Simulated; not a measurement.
# Ge(CF3)H3 (CH₃F₃Ge): geometry optimisation

The task: find the minimum of Ge(CF3)H3 (CH₃F₃Ge) nearest to the start.

Computed with an electronic-structure code. Level: RKS PBE0-D4/def2-SVPD.

2 further runs of the same task are left out: 2 set aside as unsound or not needed.

## (1) The system as given

8 atoms, charge 0, spin multiplicity 1.

Atoms are counted from 1 here; the program's logs count them from 0.

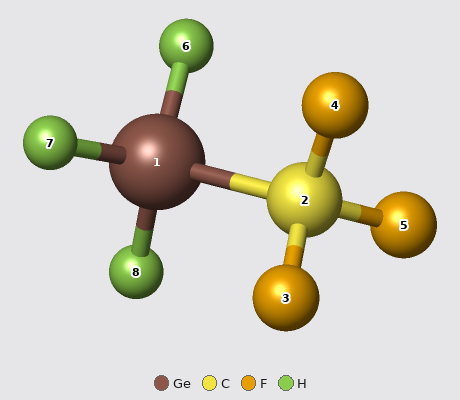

As it starts; germanium brown, carbon yellow, fluorine amber, hydrogen green; atoms are numbered from 1 in the order of the file.

As a file:

```mol
CH3F3Ge
  3D, bonds by distance, orders not assigned

  8  7  0  0  0  0  0  0  0  0999 V2000
   -0.0024    0.0031   -1.0329 Ge  0  0
    0.0023   -0.0031    0.9890 C   0  0
   -1.2568    0.1067    1.5003 F   0  0
    0.7299    1.0313    1.4983 F   0  0
    0.5373   -1.1515    1.4926 F   0  0
    1.4706   -0.0418   -1.4860 H   0  0
   -0.7004    1.3042   -1.4768 H   0  0
   -0.7805   -1.2489   -1.4846 H   0  0
  1  2  8  0
  1  6  8  0
  1  7  8  0
  1  8  8  0
  2  3  8  0
  2  4  8  0
  2  5  8  0
M  END
```

## (2) Relaxation

input.yaml

```yaml
crystal:
  periodic: [false, false, false]
  atoms:
    - { symbol: Ge, position_ang: [-0.002387, 0.003078, -1.032857] }
    - { symbol: C, position_ang: [0.002267, -0.003077, 0.988961] }
    - { symbol: F, position_ang: [-1.256776, 0.106699, 1.500324] }
    - { symbol: F, position_ang: [0.729885, 1.031311, 1.498345] }
    - { symbol: F, position_ang: [0.537251, -1.151468, 1.492605] }
    - { symbol: H, position_ang: [1.470628, -0.041791, -1.485983] }
    - { symbol: H, position_ang: [-0.70035, 1.304183, -1.476802] }
    - { symbol: H, position_ang: [-0.780528, -1.248935, -1.484593] }
basis:
  gaussian: { orbitals: def2-SVPD }
hamiltonian:
  xc: pbe0
  dispersion: d4
output:
  forces: true
relax:
  f_tol: 0.003
  max_steps: 120
```

Started as:

```sh
> dft run input.yaml --threads 1 --pin off --max-ram 2560MiB --backend cpu --events-out ev --progress --plain --runs-dir out
```

Output, cut to the lines that bear on the results:

```text
Warning: RAYON_NUM_THREADS=1 ignored (pool sized by the plan → 1); use --threads N
[...]
Functional definition: PBE0
[...]
1564 factors; integrals over basis functions are off by at most 3.2e-4 eV
[...]
mean field -65724.85371200 eV, -2415.3438240101 hartree, gradient 4.1e-5 eV, S^2 0.000000; 0 other end points of the search recorded, 0 dependent functions left out
[...]
reference -65724.85374738 eV, -2415.3438253101 hartree; 34, 34 occupied and 117, 117 virtual orbitals, 1564 factors
relax step   1: F+E_penalty+E_count = -65724.96822837 eV  Δ(F+E_penalty+E_count) = +0.000e0 eV  max|allowed force component| = 8.454e-1 eV/Å  Δτ_max = 0.0000 Å  (24 SCF iters, accepted)
[...]
relax step   7: F+E_penalty+E_count = -65725.00067561 eV  Δ(F+E_penalty+E_count) = -3.267e-5 eV  max|allowed force component| = 7.174e-3 eV/Å  Δτ_max = 0.0071 Å  (28 SCF iters, accepted)
[...]
relax step   8: F+E_penalty+E_count = -65725.00068117 eV  Δ(F+E_penalty+E_count) = -5.559e-6 eV  max|allowed force component| = 7.151e-4 eV/Å  Δτ_max = 0.0019 Å  (22 SCF iters, accepted)
1564 factors; integrals over basis functions are off by at most 3.2e-4 eV
[...]
mean field -65724.88562002 eV, -2415.3449966080 hartree, gradient 5.9e-6 eV, S^2 0.000000; 1 other end points of the search recorded, 0 dependent functions left out
[...]
reference -65724.88565521 eV, -2415.3449979014 hartree; 34, 34 occupied and 117, 117 virtual orbitals, 1564 factors
Total energy: -65725.00071637 eV, -2415.3492263209 hartree
Atom 0 at    -0.002371     0.003065    -1.023093 Å, force     0.000040     0.000143     0.000165 eV/Å
Atom 1 at     0.002266    -0.002940     0.982518 Å, force    -0.000049    -0.000208     0.000064 eV/Å
Atom 2 at    -1.241904     0.064214     1.486588 Å, force     0.000715     0.000016    -0.000100 eV/Å
Atom 3 at     0.685569     1.039705     1.485056 Å, force    -0.000466    -0.000689    -0.000269 eV/Å
Atom 4 at     0.566620    -1.117271     1.478824 Å, force    -0.000270     0.000603    -0.000009 eV/Å
Atom 5 at     1.458483    -0.076313    -1.473514 Å, force    -0.000212     0.000127     0.000016 eV/Å
Atom 6 at    -0.664466     1.310773    -1.464467 Å, force     0.000166    -0.000173    -0.000087 eV/Å
Atom 7 at    -0.804208    -1.221233    -1.471912 Å, force     0.000077     0.000181     0.000220 eV/Å
Dipole moment:    -0.001119     0.001438    -0.481788 e Å
```

Wall time 57 s (1 thread of Intel Xeon 6975P-C (Granite Rapids), shared host); peak memory 0.47 GiB.

Step by step:

| step | energy from step 1 (eV) | largest force component (eV/Å) |
| --- | --- | --- |
| 1 | 0.0000 | 0.8454 |
| 2 | -0.0275 | 0.3560 |
| 3 | -0.0322 | 0.0224 |
| 4 | -0.0322 | 0.0034 |
| 5 | -0.0323 | 0.0102 |
| 6 | -0.0324 | 0.0166 |
| 7 | -0.0324 | 0.0072 |
| 8 | -0.0325 | 0.0007 |

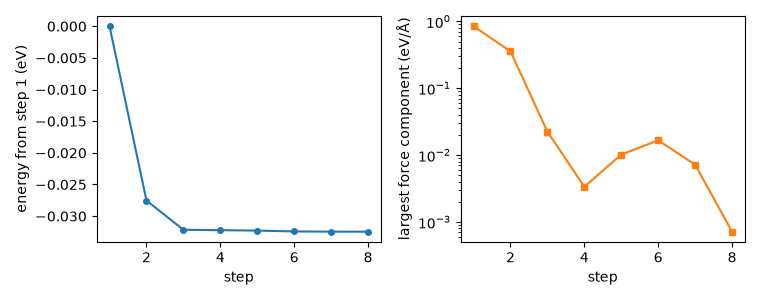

Energy and largest force along the relaxation.

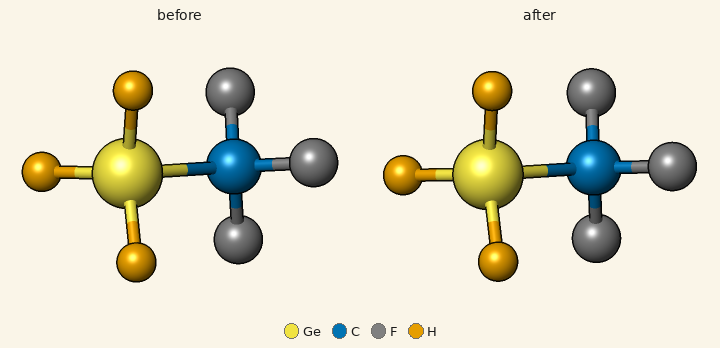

The geometry before (left) and after (right).

Close pairs (by a distance rule), those that changed most:

| bond | before (Å) | after (Å) | change (Å) |
| --- | --- | --- | --- |
| C2–F4 | 1.363 | 1.344 | -0.019 |
| C2–F3 | 1.363 | 1.344 | -0.019 |
| C2–F5 | 1.363 | 1.344 | -0.019 |
| Ge1–C2 | 2.022 | 2.006 | -0.016 |
| Ge1–H6 | 1.542 | 1.531 | -0.011 |
| Ge1–H7 | 1.542 | 1.531 | -0.011 |
| Ge1–H8 | 1.542 | 1.531 | -0.011 |

## (3) Summary of results

| quantity | value |
| --- | --- |
| energy gained | 0.0325 eV |
| root mean square move | 0.038 Å |
| dipole moment | 2.31 D |

What this shows: Bond lengths: Ge1–C2 2.006 Å, Ge1–H6 1.531 Å, Ge1–H7 1.531 Å, Ge1–H8 1.531 Å, C2–F3 1.344 Å, C2–F4 1.344 Å, C2–F5 1.344 Å. Angles: C2–Ge1–H6 107.0°, C2–Ge1–H7 107.0°, C2–Ge1–H8 107.0°, H6–Ge1–H7 111.9°, H6–Ge1–H8 111.8°, H7–Ge1–H8 111.8°, Ge1–C2–F3 111.9°, Ge1–C2–F4 111.9°, Ge1–C2–F5 111.9°, F3–C2–F4 107.0°, F3–C2–F5 107.0°, F4–C2–F5 107.0°. No frequencies were computed here.
